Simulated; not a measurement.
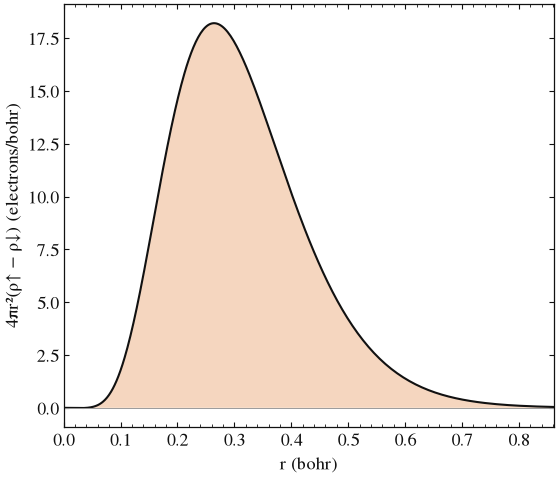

The neptunium ion Np³⁸⁺ in the configuration [Kr] 4d10 4f9 (high spin). Level of theory: scalar-relativistic Kohn-Sham, BLYP, spin-polarised, spherical densities, point nucleus. Computed with the in-house radial solver.

The plot shows the radial spin density.

What does the plot show?

The curve integrates to 5 unpaired electrons, held by 4f (+5). Its largest value, 18.2 electrons/bohr, lies near r = 0.26 bohr. Regions of the opposite sign are negligible.

The run behind this needed 0.26 s on one thread (processor not recorded).
